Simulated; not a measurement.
# SbC: what a guessed cell relaxes into, part 2 of 3

Where does this trial cell of SbC go when cell and atoms are let free?

DFT PBE, scalar-relativistic, plane waves, PAW.

### 3 Coarse relaxation

Input file input.yaml:

```yaml
crystal:
  lattice:
    - [3.39716321, 0.0, 0.0]
    - [0.0, 3.39716321, 0.0]
    - [0.0, 0.0, 3.82747068]
  atoms:
    - { symbol: Sb, position: [0.0, 0.0, 0.0] }
    - { symbol: C, position: [0.5, 0.5, 0.5] }
basis:
  ecutwfc: 420
kpoints:
  mp_grid: { grid: [6, 6, 4] }
hamiltonian:
  xc: pbe
scf:
  occupations: { method: gaussian, width: 0.1 }
  lower_state_search: "off"
output:
  forces: true
  stress: true
  eigenvalues: true
relax:
  adjacent_minimum: "off"
  f_tol: 0.04
  max_steps: 70
  cell: { stress_tol: 0.4 }
```

Launch:

```console
> dft run input.yaml --threads 1 --pin off --max-ram 2560MiB --backend cpu --events-out ev --progress --plain --runs-dir out
```

Standard output:

```text
Warning: RAYON_NUM_THREADS=1 ignored (pool sized by the plan → 1); use --threads N
Engine: dft, aarch64-unknown-linux-gnu
Pseudopotentials: kind: paw
Pseudopotential: Sb, paw, valence charge 15, recommended cutoff 420 eV (normal), Sb.paw
Pseudopotential: C, paw, valence charge 4, recommended cutoff 420 eV (normal), C.paw
Functional definition: PBE
  parameter kappa = 0.804
  parameter beta = 0.06672455060314922
  exchange = pbe_x(kappa = kappa, mu = beta*pi^2/3)
  correlation = pbe_c(beta = beta)
Crystal: 2 atoms, lattice volume = 44.172 Å³
Basis set: ecut = 420 eV, 865 PW (Γ), exchange–correlation on 48×48×54 points (8 copies of the dense FFT grid, shifted against one another)
Bands: 14, of which v1, the nominal top of the filled ones, is band 10 counted from 1 (9 counted from 0)
Symmetry: 16 space group operations
Space group: P4/mmm (ITA 123), of the structure as read, at distance tolerance 3.5e-5 Å
k-points: 30 of 144
Non-local potential: Sb, projectors of the file, l = 0: 2, l = 1: 2, l = 2: 2, l = 3: 2
Non-local potential: C, projectors of the file, l = 0: 2, l = 1: 2, l = 2: 1
PAW form: soft (Blöchl's): semilocal exchange-correlation on the pseudo side does not see the compensation charge
PAW one-centre angular grid: Sb, 590 points (default); XC on 64 Gauss nodes
PAW one-centre angular grid: C, 110 points (default); XC on 64 Gauss nodes
Initial density: superposition of atomic densities (neutral atoms: chi_scale 0, normalization atom), corrected by the library's trained network
Initial wavefunctions: pseudopotential atomic-orbital guess
Functional: x = pbe(κ = 0.804, μ = 0.2195149727645171), c = pbe(β = 0.06672455060314922)
SCF iter   1: F=—  HF=-6729.989776 eV  |F-HF|=—  |Δ(HF+E_count)|=         —  Δρ=3.06e-3  dr2=3.05e-3  ethr=1.77e-3  ⟨swp⟩=5.4  Hψ=2281  notcnv=0
preconditioner: auto → none  [metal: Δε(μ)=0.030 eV  Ē_g=8.575 eV  σ=0.100 eV  W_gap=0.17  n_scr=6 (ndim 8)  ℏωp=16.8 eV  f_vac=0.000  D(μ)=2.58/eV (n_scr^D=26)  sad-step TF]
SCF iter   2: F=—  HF=-6729.988613 eV  |F-HF|=—  |Δ(HF+E_count)|=   1.16e-3  Δρ=1.68e-3  dr2=1.57e-3  ethr=1.60e-5  ⟨swp⟩=2.1  Hψ=769  notcnv=0
SCF iter   3: F=—  HF=-6729.988522 eV  |F-HF|=—  |Δ(HF+E_count)|=   9.07e-5  Δρ=5.33e-4  dr2=9.47e-5  ethr=8.27e-6  ⟨swp⟩=2.2  Hψ=545  notcnv=0
SCF iter   4: F=—  HF=-6729.988486 eV  |F-HF|=—  |Δ(HF+E_count)|=   3.67e-5  Δρ=9.76e-5  dr2=1.88e-6  ethr=4.99e-7  ⟨swp⟩=2.0  Hψ=682  notcnv=0
SCF iter   5: F=—  HF=-6729.988489 eV  |F-HF|=—  |Δ(HF+E_count)|=   2.96e-6  Δρ=2.71e-5  dr2=1.91e-7  ethr=9.90e-9  ⟨swp⟩=2.0  Hψ=532  notcnv=0
SCF iter   6: F=-6729.988489 eV  HF=-6729.988489 eV  |F-HF|=2.24e-9  |Δ(HF+E_count)|=   2.87e-7  Δρ=4.04e-6  dr2=5.77e-9  ethr=5.26e-10  ⟨swp⟩=6.6  Hψ=1896  notcnv=0
SCF 1 converged in 6 iterations: F = -6729.988489 eV  dr2 = 5.77e-9
relax step   1: F+E_penalty+E_count = -6729.98848900 eV  Δ(F+E_penalty+E_count) = +0.000e0 eV  max|allowed force component| = 2.115e-29 eV/Å  Δτ_max = 0.0000 Å  P = -15.978 GPa  Ω = 44.172 Å³  (6 SCF iters, dr2 threshold 1.00e-7 eV, accepted)
Crystal: 2 atoms, lattice volume = 38.636 Å³
Basis set: ecut = 420 eV, 749 PW (Γ), exchange–correlation on 48×48×54 points (8 copies of the dense FFT grid, shifted against one another)
Initial density: handed on by an earlier stage of this run
Initial wavefunctions: those handed on with the density
iter 1 solved again at ethr=2.63e-4 eV; its pass at ethr=3.10e-3 eV (dr2=4.99e-2 eV) is discarded
SCF iter   1: F=—  HF=-6730.511550 eV  |F-HF|=—  |Δ(HF+E_count)|=         —  Δρ=8.26e-3  dr2=4.96e-2  ethr=2.63e-4  ⟨swp⟩=1.0  Hψ=2949  notcnv=0
preconditioner: auto → none  [metal: Δε(μ)=0.015 eV  Ē_g=9.259 eV  σ=0.100 eV  W_gap=0.08  n_scr=6 (ndim 8)  ℏωp=17.9 eV  f_vac=0.000  D(μ)=2.68/eV (n_scr^D=28)]
SCF iter   2: F=—  HF=-6730.505298 eV  |F-HF|=—  |Δ(HF+E_count)|=   6.25e-3  Δρ=4.07e-3  dr2=1.23e-2  ethr=2.61e-4  ⟨swp⟩=1.0  Hψ=420  notcnv=0
SCF iter   3: F=—  HF=-6730.503091 eV  |F-HF|=—  |Δ(HF+E_count)|=   2.21e-3  Δρ=6.18e-4  dr2=1.86e-4  ethr=6.46e-5  ⟨swp⟩=1.4  Hψ=433  notcnv=0
SCF iter   4: F=—  HF=-6730.503131 eV  |F-HF|=—  |Δ(HF+E_count)|=   3.94e-5  Δρ=1.37e-4  dr2=4.47e-6  ethr=9.79e-7  ⟨swp⟩=2.2  Hψ=527  notcnv=0
SCF iter   5: F=—  HF=-6730.503136 eV  |F-HF|=—  |Δ(HF+E_count)|=   5.02e-6  Δρ=3.30e-5  dr2=8.51e-7  ethr=2.35e-8  ⟨swp⟩=2.9  Hψ=711  notcnv=0
SCF iter   6: F=-6730.503135 eV  HF=-6730.503135 eV  |F-HF|=3.77e-10  |Δ(HF+E_count)|=   1.24e-7  Δρ=2.56e-6  dr2=2.21e-9  ethr=1.05e-9  ⟨swp⟩=5.9  Hψ=1890  notcnv=0
SCF 2 converged in 6 iterations: F = -6730.503135 eV  dr2 = 2.21e-9
relax step   2: F+E_penalty+E_count = -6730.50313546 eV  Δ(F+E_penalty+E_count) = -5.146e-1 eV  max|allowed force component| = 3.944e-31 eV/Å  Δτ_max = 0.0000 Å  P = -12.671 GPa  Ω = 38.636 Å³  energy of the carried Pulay correction = +4.390e-3 eV  (6 SCF iters, dr2 threshold 2.00e-7 eV, accepted)
Crystal: 2 atoms, lattice volume = 34.448 Å³
Basis set: ecut = 420 eV, 675 PW (Γ), exchange–correlation on 48×48×54 points (8 copies of the dense FFT grid, shifted against one another)
iter 1 solved again at ethr=3.64e-4 eV; its pass at ethr=3.10e-3 eV (dr2=6.91e-2 eV) is discarded
SCF iter   1: F=—  HF=-6730.801410 eV  |F-HF|=—  |Δ(HF+E_count)|=         —  Δρ=1.06e-2  dr2=6.92e-2  ethr=3.64e-4  ⟨swp⟩=1.0  Hψ=2911  notcnv=0
preconditioner: auto → none  [metal: Δε(μ)=0.087 eV  Ē_g=9.925 eV  σ=0.100 eV  W_gap=0.45  n_scr=6 (ndim 8)  ℏωp=19.0 eV  f_vac=0.000  D(μ)=1.91/eV (n_scr^D=18)]
SCF iter   2: F=—  HF=-6730.792848 eV  |F-HF|=—  |Δ(HF+E_count)|=   8.56e-3  Δρ=5.25e-3  dr2=1.68e-2  ethr=3.64e-4  ⟨swp⟩=1.0  Hψ=421  notcnv=0
SCF iter   3: F=—  HF=-6730.789884 eV  |F-HF|=—  |Δ(HF+E_count)|=   2.96e-3  Δρ=9.04e-4  dr2=4.38e-4  ethr=8.85e-5  ⟨swp⟩=1.2  Hψ=428  notcnv=0
SCF iter   4: F=—  HF=-6730.789886 eV  |F-HF|=—  |Δ(HF+E_count)|=   2.42e-6  Δρ=1.15e-4  dr2=6.17e-6  ethr=2.31e-6  ⟨swp⟩=1.9  Hψ=497  notcnv=0
SCF iter   5: F=—  HF=-6730.789887 eV  |F-HF|=—  |Δ(HF+E_count)|=   8.58e-7  Δρ=4.70e-5  dr2=1.41e-6  ethr=3.25e-8  ⟨swp⟩=2.5  Hψ=546  notcnv=0
SCF iter   6: F=-6730.789887 eV  HF=-6730.789887 eV  |F-HF|=2.62e-8  |Δ(HF+E_count)|=   2.66e-7  Δρ=7.98e-6  dr2=3.50e-8  ethr=1.05e-9  ⟨swp⟩=3.6  Hψ=1520  notcnv=0
SCF 3 converged in 6 iterations: F = -6730.789887 eV  dr2 = 3.50e-8
relax step   3: F+E_penalty+E_count = -6730.78988667 eV  Δ(F+E_penalty+E_count) = -2.868e-1 eV  max|allowed force component| = 1.726e-31 eV/Å  Δτ_max = 0.0000 Å  P = -7.258 GPa  Ω = 34.448 Å³  energy of the carried Pulay correction = +8.129e-3 eV  (6 SCF iters, dr2 threshold 2.00e-7 eV, accepted)
Crystal: 2 atoms, lattice volume = 31.668 Å³
Basis set: ecut = 420 eV, 627 PW (Γ), exchange–correlation on 48×48×54 points (8 copies of the dense FFT grid, shifted against one another)
iter 1 solved again at ethr=5.95e-4 eV; its pass at ethr=3.10e-3 eV (dr2=1.13e-1 eV) is discarded
SCF iter   1: F=—  HF=-6730.907808 eV  |F-HF|=—  |Δ(HF+E_count)|=         —  Δρ=1.43e-2  dr2=1.14e-1  ethr=5.95e-4  ⟨swp⟩=1.0  Hψ=2872  notcnv=0
preconditioner: auto → none  [metal: Δε(μ)=0.046 eV  Ē_g=10.467 eV  σ=0.100 eV  W_gap=0.25  n_scr=6 (ndim 8)  ℏωp=19.8 eV  f_vac=0.000  D(μ)=1.55/eV (n_scr^D=18)]
SCF iter   2: F=—  HF=-6730.891379 eV  |F-HF|=—  |Δ(HF+E_count)|=   1.64e-2  Δρ=6.34e-3  dr2=2.26e-2  ethr=5.95e-4  ⟨swp⟩=1.3  Hψ=429  notcnv=0
SCF iter   3: F=—  HF=-6730.887525 eV  |F-HF|=—  |Δ(HF+E_count)|=   3.85e-3  Δρ=6.14e-4  dr2=5.53e-5  ethr=1.19e-4  ⟨swp⟩=1.2  Hψ=428  notcnv=0
SCF iter   4: F=—  HF=-6730.887624 eV  |F-HF|=—  |Δ(HF+E_count)|=   9.89e-5  Δρ=1.38e-4  dr2=2.82e-6  ethr=2.91e-7  ⟨swp⟩=2.0  Hψ=577  notcnv=0
SCF iter   5: F=—  HF=-6730.887628 eV  |F-HF|=—  |Δ(HF+E_count)|=   4.29e-6  Δρ=2.28e-5  dr2=2.29e-7  ethr=1.48e-8  ⟨swp⟩=2.0  Hψ=555  notcnv=0
SCF iter   6: F=-6730.887628 eV  HF=-6730.887628 eV  |F-HF|=2.03e-9  |Δ(HF+E_count)|=   8.40e-9  Δρ=3.63e-6  dr2=3.17e-9  ethr=1.05e-9  ⟨swp⟩=5.1  Hψ=1835  notcnv=0
SCF 4 converged in 6 iterations: F = -6730.887628 eV  dr2 = 3.17e-9
relax step   4: F+E_penalty+E_count = -6730.88762780 eV  Δ(F+E_penalty+E_count) = -9.774e-2 eV  max|allowed force component| = 9.861e-32 eV/Å  Δτ_max = 0.0000 Å  P = -1.679 GPa  Ω = 31.668 Å³  energy of the carried Pulay correction = +1.085e-2 eV  (6 SCF iters, dr2 threshold 2.00e-7 eV, accepted)
Crystal: 2 atoms, lattice volume = 30.953 Å³
Basis set: ecut = 420 eV, 611 PW (Γ), exchange–correlation on 48×48×54 points (8 copies of the dense FFT grid, shifted against one another)
iter 1 solved again at ethr=1.45e-5 eV; its pass at ethr=3.10e-3 eV (dr2=2.76e-3 eV) is discarded
SCF iter   1: F=—  HF=-6730.891977 eV  |F-HF|=—  |Δ(HF+E_count)|=         —  Δρ=2.37e-3  dr2=2.77e-3  ethr=1.45e-5  ⟨swp⟩=1.1  Hψ=2757  notcnv=0
preconditioner: auto → none  [metal: Δε(μ)=0.016 eV  Ē_g=10.615 eV  σ=0.100 eV  W_gap=0.09  n_scr=6 (ndim 8)  ℏωp=20.0 eV  f_vac=0.000  D(μ)=1.31/eV (n_scr^D=6)]
SCF iter   2: F=—  HF=-6730.891562 eV  |F-HF|=—  |Δ(HF+E_count)|=   4.15e-4  Δρ=1.02e-3  dr2=5.07e-4  ethr=1.45e-5  ⟨swp⟩=1.0  Hψ=421  notcnv=0
SCF iter   3: F=—  HF=-6730.891476 eV  |F-HF|=—  |Δ(HF+E_count)|=   8.65e-5  Δρ=1.21e-4  dr2=4.64e-6  ethr=2.67e-6  ⟨swp⟩=1.3  Hψ=429  notcnv=0
SCF iter   4: F=—  HF=-6730.891470 eV  |F-HF|=—  |Δ(HF+E_count)|=   5.86e-6  Δρ=3.03e-5  dr2=9.71e-8  ethr=2.44e-8  ⟨swp⟩=2.2  Hψ=516  notcnv=0
iter 5 did not close the SCF: its close was put off for the readings that it lacked (scf_convergence_deferred on its scf_iter line)
SCF iter   5: F=-6730.891470 eV  HF=-6730.891470 eV  |F-HF|=7.54e-9  |Δ(HF+E_count)|=   2.19e-7  Δρ=4.92e-6  dr2=8.68e-9  ethr=5.11e-10  ⟨swp⟩=2.2  Hψ=677  notcnv=0
SCF iter   6: F=-6730.891470 eV  HF=-6730.891470 eV  |F-HF|=6.37e-12  |Δ(HF+E_count)|=   1.69e-9  Δρ=8.64e-7  dr2=1.67e-10  ethr=4.57e-11  ⟨swp⟩=2.1  Hψ=1378  notcnv=0
SCF 5 converged in 6 iterations: F = -6730.891470 eV  dr2 = 1.67e-10
relax step   5: F+E_penalty+E_count = -6730.89147012 eV  Δ(F+E_penalty+E_count) = -3.842e-3 eV  max|allowed force component| = 2.465e-32 eV/Å  Δτ_max = 0.0000 Å  P = +0.493 GPa  Ω = 30.953 Å³  energy of the carried Pulay correction = +1.158e-2 eV  (6 SCF iters, dr2 threshold 2.00e-7 eV, accepted)
Crystal: 2 atoms, lattice volume = 31.105 Å³
iter 1 solved again at ethr=2.81e-7 eV; its pass at ethr=3.10e-3 eV (dr2=5.35e-5 eV) is discarded
SCF iter   1: F=—  HF=-6730.891707 eV  |F-HF|=—  |Δ(HF+E_count)|=         —  Δρ=3.70e-4  dr2=5.48e-5  ethr=2.81e-7  ⟨swp⟩=2.0  Hψ=2678  notcnv=0
preconditioner: auto → none  [metal: Δε(μ)=0.020 eV  Ē_g=10.583 eV  σ=0.100 eV  W_gap=0.11  n_scr=6 (ndim 8)  ℏωp=20.0 eV  f_vac=0.000  D(μ)=1.38/eV (n_scr^D=14)]
SCF iter   2: F=—  HF=-6730.891694 eV  |F-HF|=—  |Δ(HF+E_count)|=   1.27e-5  Δρ=1.53e-4  dr2=9.37e-6  ethr=2.81e-7  ⟨swp⟩=1.0  Hψ=421  notcnv=0
iter 3 did not close the SCF: its close was put off for the readings that it lacked (scf_convergence_deferred on its scf_iter line)
SCF iter   3: F=-6730.891693 eV  HF=-6730.891693 eV  |F-HF|=2.40e-8  |Δ(HF+E_count)|=   1.37e-6  Δρ=1.89e-5  dr2=1.14e-7  ethr=4.93e-8  ⟨swp⟩=1.2  Hψ=428  notcnv=0
iter 4 did not close the SCF: its close was put off for the readings that it lacked (scf_convergence_deferred on its scf_iter line)
SCF iter   4: F=-6730.891693 eV  HF=-6730.891693 eV  |F-HF|=3.92e-9  |Δ(HF+E_count)|=   1.72e-8  Δρ=5.12e-6  dr2=3.85e-9  ethr=5.99e-10  ⟨swp⟩=2.0  Hψ=509  notcnv=0
iter 5 did not close the SCF: its close was put off for the readings that it lacked (scf_convergence_deferred on its scf_iter line)
SCF iter   5: F=-6730.891693 eV  HF=-6730.891693 eV  |F-HF|=5.00e-11  |Δ(HF+E_count)|=   4.40e-9  Δρ=6.74e-7  dr2=9.21e-11  ethr=2.03e-11  ⟨swp⟩=2.5  Hψ=633  notcnv=0
SCF iter   6: F=-6730.891693 eV  HF=-6730.891693 eV  |F-HF|=3.64e-12  |Δ(HF+E_count)|=  7.28e-12  Δρ=1.66e-7  dr2=3.28e-12  ethr=1.00e-12  ⟨swp⟩=1.0  Hψ=1193  notcnv=0
SCF 6 converged in 6 iterations: F = -6730.891693 eV  dr2 = 3.28e-12
relax step   6: F+E_penalty+E_count = -6730.89169266 eV  Δ(F+E_penalty+E_count) = -2.225e-4 eV  max|allowed force component| = 4.191e-31 eV/Å  Δτ_max = 0.0000 Å  P = -0.023 GPa  Ω = 31.105 Å³  energy of the carried Pulay correction = +1.142e-2 eV  (6 SCF iters, dr2 threshold 2.00e-7 eV, accepted)
Basis set: ecut = 420 eV, 611 PW (Γ), exchange–correlation on 48×48×48 points (8 copies of the dense FFT grid, shifted against one another)
Initial wavefunctions: pseudopotential atomic-orbital guess (no wavefunctions were taken with the density)
iter 1 solved again at ethr=5.78e-8 eV; its pass at ethr=3.10e-3 eV (dr2=1.10e-5 eV) is discarded
SCF iter   1: F=—  HF=-6730.887302 eV  |F-HF|=—  |Δ(HF+E_count)|=         —  Δρ=4.36e-4  dr2=9.88e-6  ethr=5.78e-8  ⟨swp⟩=3.0  Hψ=3245  notcnv=0
preconditioner: auto → none  [metal: Δε(μ)=0.017 eV  Ē_g=10.584 eV  σ=0.100 eV  W_gap=0.10  n_scr=6 (ndim 8)  ℏωp=20.0 eV  f_vac=0.000  D(μ)=1.38/eV (n_scr^D=14)]
SCF iter   2: F=—  HF=-6730.887320 eV  |F-HF|=—  |Δ(HF+E_count)|=   1.77e-5  Δρ=2.18e-4  dr2=2.10e-6  ethr=5.20e-8  ⟨swp⟩=1.9  Hψ=512  notcnv=0
SCF iter   3: F=—  HF=-6730.887324 eV  |F-HF|=—  |Δ(HF+E_count)|=   4.62e-6  Δρ=1.41e-5  dr2=1.20e-8  ethr=1.10e-8  ⟨swp⟩=2.0  Hψ=554  notcnv=0
iter 4 did not close the SCF: its close was put off for the readings that it lacked (scf_convergence_deferred on its scf_iter line)
SCF iter   4: F=-6730.887325 eV  HF=-6730.887325 eV  |F-HF|=1.03e-9  |Δ(HF+E_count)|=   3.84e-8  Δρ=1.72e-6  dr2=9.86e-10  ethr=6.29e-11  ⟨swp⟩=2.0  Hψ=704  notcnv=0
iter 5 did not close the SCF: its close was put off for the readings that it lacked (scf_convergence_deferred on its scf_iter line)
SCF iter   5: F=-6730.887325 eV  HF=-6730.887325 eV  |F-HF|=2.73e-12  |Δ(HF+E_count)|=  4.02e-10  Δρ=4.41e-7  dr2=3.34e-11  ethr=5.19e-12  ⟨swp⟩=2.0  Hψ=680  notcnv=0
SCF iter   6: F=-6730.887325 eV  HF=-6730.887325 eV  |F-HF|=3.64e-12  |Δ(HF+E_count)|=  1.27e-11  Δρ=7.87e-8  dr2=3.09e-12  ethr=1.00e-12  ⟨swp⟩=2.0  Hψ=1093  notcnv=0
SCF 7 converged in 6 iterations: F = -6730.887325 eV  dr2 = 3.09e-12
relax step   7: F+E_penalty+E_count = -6730.88732453 eV  Δ(F+E_penalty+E_count) = +4.368e-3 eV  max|allowed force component| = 4.068e-31 eV/Å  Δτ_max = 0.0000 Å  P = -0.175 GPa  Ω = 31.105 Å³  stress off target by 2.01e-1 GPa  SCF on the basis re-selected at this cell (its energy is not comparable with the rows above)  (6 SCF iters)
basis re-selected at this cell: Δ(F+E_penalty+E_count) = +4.368e-3 eV, ΔP = -0.152 GPa vs the last step (what re-selecting the basis moved, of the pressure what is left beyond the Pulay correction that the steps carried, after the strain that the cell walked since its last selection, with what the two solves' SCF thresholds leave and, on support functions, any second-order correction that the steps lacked; it is no measure of the basis error at this ecutwfc). The dense FFT grid was sized anew with the basis: this SCF ran on 24×24×24 points, the steps before it on 24×24×27, so part of this shift can come from that change (see relax.cell in the input reference). This SCF's stress stands 2.01e-1 GPa from its target on what of the cell is left free (relax.cell.stress_tol is 4.00e-1 GPa) and its largest allowed force component is 4.07e-31 eV/Å (relax.f_tol is 4.00e-2 eV/Å): within both
SCF converged after 6 iterations
Free energy (F): -6730.887325 eV
Harris-Foulkes:  -6730.887325 eV  (|F-HF|=3.64e-12)
Internal energy: -6730.880389 eV  (E = F + TS)
E sigma→0 (E₀):  -6730.883857 eV
Entropy (-TS):   -0.006936 eV (-3.468 meV/atom)
Fermi energy:    12.285840 eV
--- Per-component energies (eV) ---
  E_band       = -107.367093
  E_kinetic    = 285.851413
  E_local      = -1396.963965  (includes V_loc(G=0)·N_el)
  E_nonlocal   = 389.742131
  E_hartree    = 632.373514
  E_xc         = -184.905768
  E_vxc        = -153.649302  (∫ρ·V_xc dr)
  E_paw        = -4671.963144  (= ΣΔE_a)
  E_vpaw       = -497.094361  (= ΣTr[D̂ρ^β])
  E_aug_tail   = 0.000001  (compensation charges beyond the density's cutoff)
  E_ewald      = -1785.014570
  E_smearing   = -0.006936  (= −TS)
  E_closure    = 0.000000  (closes the sum)
  Σ components = -6730.887325   (vs F -6730.887325, Δ=0.00e0)
--- Forces (eV/Å), atoms counted from 1 ---
  atom   1  Sb    -0.00000000     0.00000000     0.00000000
  atom   2  C      0.00000000     0.00000000     0.00000000
  max |Σ_I F_I| component: 7.64e-31 eV/Å
--- Stress (GPa, compression-positive) ---
       -0.201407      -0.000000       0.000000
       -0.000000      -0.201407      -0.000000
        0.000000      -0.000000      -0.121933
  P = ⅓ Tr σ = -0.1749 GPa (-1.749 kbar)
--- Band table (eV; the first three rows and the last of 30) ---
  k-point 0: bands = ["-17.0109", "-16.9550", "-16.8070", "-16.8004", "-16.8004", "-2.2564", "8.2003", "10.3445", "11.3313", "11.3313", "17.9970", "18.5761", "19.6471", "20.0555"]
  k-point 1: bands = ["-17.0087", "-16.9072", "-16.8146", "-16.8146", "-16.8059", "-1.4029", "4.9581", "11.9025", "12.0165", "12.0165", "16.8390", "18.5820", "18.5820", "19.3083"]
  k-point 2: bands = ["-17.0065", "-16.8592", "-16.8287", "-16.8287", "-16.8047", "1.0623", "1.1585", "13.0774", "13.0774", "13.4960", "14.6273", "16.8054", "16.8054", "21.2435"]
  k-point 29: bands = ["-16.9128", "-16.8816", "-16.8816", "-16.7636", "-16.7551", "4.4140", "7.3381", "9.9421", "9.9421", "9.9746", "9.9746", "10.0628", "10.6483", "26.1034"]
--- Relaxed structure (6 steps of the walk, 6 accepted, 1 SCFs on fresh bases) ---
  F+E_penalty+E_count = -6730.88732453 eV   max|allowed force component| = 4.068e-31 eV/Å   (the final SCF, on the basis selected at the relaxed cell)
  cell:  # Å, volume = 31.1045 Å³
    - [3.0917846604517845, 1.4459902431177993e-33, -2.9613892865932467e-33]
    - [1.4459902431177993e-33, 3.0917846604517845, -2.99609178374008e-33]
    - [-1.668245857079004e-33, -3.37559685772473e-33, 3.2539088344208795]
  atoms:
    - { symbol: Sb, position: [8.786199164119502e-34, -1.306580341986265e-35, 1.9655706011215326e-36] }
    - { symbol: C, position: [0.5, 0.5, 0.5] }
```

Wall time 15 s (1 thread of Arm Neoverse N1, shared host); peak memory 0.3 GiB.

Step by step:

```
step  E - E(step 1) (eV/cell)  largest force component (eV/Å)  pressure (GPa)  volume (Å³)
   1                   0.0000                          0.0000          -15.98        44.17
   2                  -0.5146                          0.0000          -12.67        38.64
   3                  -0.8014                          0.0000           -7.26        34.45
   4                  -0.8991                          0.0000           -1.68        31.67
   5                  -0.9030                          0.0000            0.49        30.95
   6                  -0.9032                          0.0000           -0.02        31.10
   7                  -0.8988                          0.0000           -0.17        31.10
```

Step 1 is the start. Step 7 repeats the geometry before it on a plane-wave basis chosen anew for that cell, so its energy need not be comparable with the rows above.

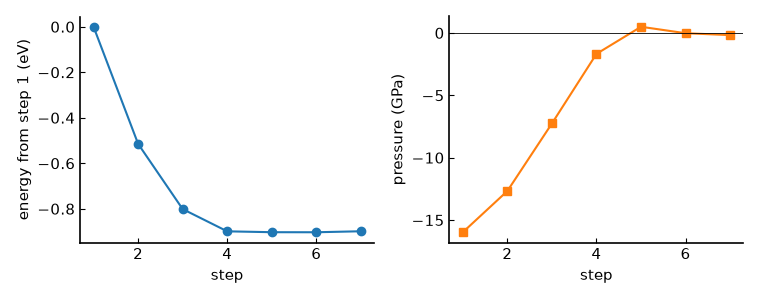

Energy and pressure along the relaxation.

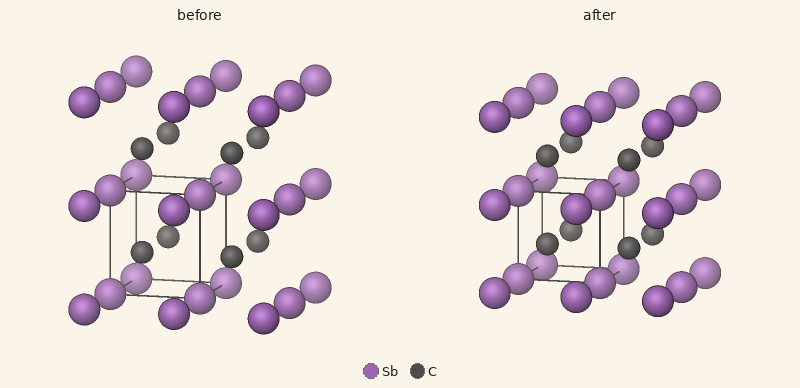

The structure before (left) and after (right) the relaxation, drawn at the same scale.

|  | before | after | change |
| --- | --- | --- | --- |
| a (Å) | 3.397 | 3.092 | -9.0 % |
| b (Å) | 3.397 | 3.092 | -9.0 % |
| c (Å) | 3.827 | 3.254 | -15.0 % |
| volume (Å³/atom) | 22.09 | 15.55 | -29.6 % |
| shortest distance (Å) | 3.071 | 2.725 | -11.3 % |
| space group (0.01 Å) | P4/mmm | P4/mmm | same |

Forces and stress were held to the start's 16 operations: a distortion of lower symmetry was not tested.

[end of part 2 of 3]
